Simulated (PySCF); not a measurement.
# CH5O2SSi (SMILES CS(=O)(=O)[SiH2]) (doublet): what the fields show

The calculation's input:

```
{"job": {"kind": "epr", "basis": "pcH-1"}, "charge": 0, "multiplicity": 2}
C     -1.175139     0.367893    -0.428238
S     -0.083386    -0.456443     0.801014
O     -0.218680     0.273836     2.042264
O     -0.433725    -1.859881     0.801608
Si     1.988852    -0.228547     0.044787
H     -1.053921    -0.136292    -1.377664
H     -2.187033     0.259251    -0.060040
H     -0.893761     1.411073    -0.481826
H      1.926904    -0.850167    -1.281098
H      2.138771     1.223930    -0.083335
```

Launched as:

```sh
OMP_NUM_THREADS=1 python probes_run.py task.json out
```

Geometry: GFN2-xTB.

Theory: UKS B3LYP, pcH-1 on C H O S Si, non-relativistic, mean-field spin-orbit, GIAO (PySCF).

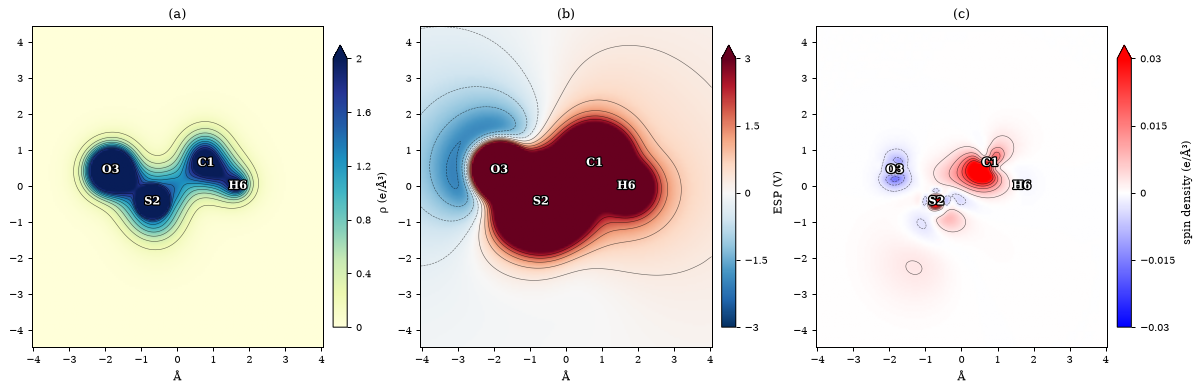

Figure 1. (a) electron density; (b) molecular electrostatic potential; (c) spin density (α minus β) on the plane of atoms C1, S2 and O3.

### Interpret the plot.

Atoms in the plane: C, S, O and H. S–O (1.45 Å): ρ at the midpoint is about 2.2 e/Å³. C–S (1.84 Å): ρ at the midpoint is about 1.3 e/Å³. C–H (1.08 Å): ρ is about 2 e/Å³ halfway. The unpaired spin (1 electron) lies mostly on Si5 (about 0.8), in electrons by Hirshfeld's partition. In this plane, outside the dense part of the molecule, the potential is most negative (−2.0 V) near O3.

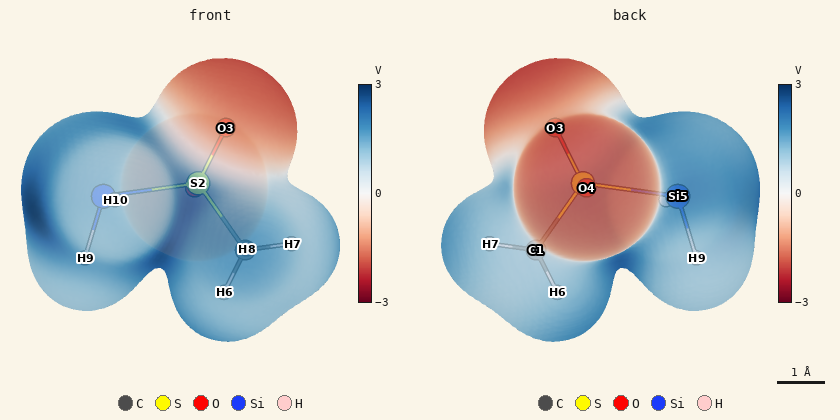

Figure 2. The molecular electrostatic potential painted on the density surface at 0.004 e/bohr³, seen from the front and from behind; the colour scale runs from red (negative) to blue (positive).

### Where is the surface potential most negative and most positive?

The most negative region (about −2.0 V, or −46 kcal/mol for a unit charge) lies over O3 and O4, the most positive (about +2.8 V, or +65 kcal/mol for a unit charge) over Si5.

Run time: the PySCF run behind this (10 atoms in its input) took 34 s on one thread of Arm Neoverse V1, with a peak memory of 0.74 GiB. The host was shared with other jobs, which can slow a run.
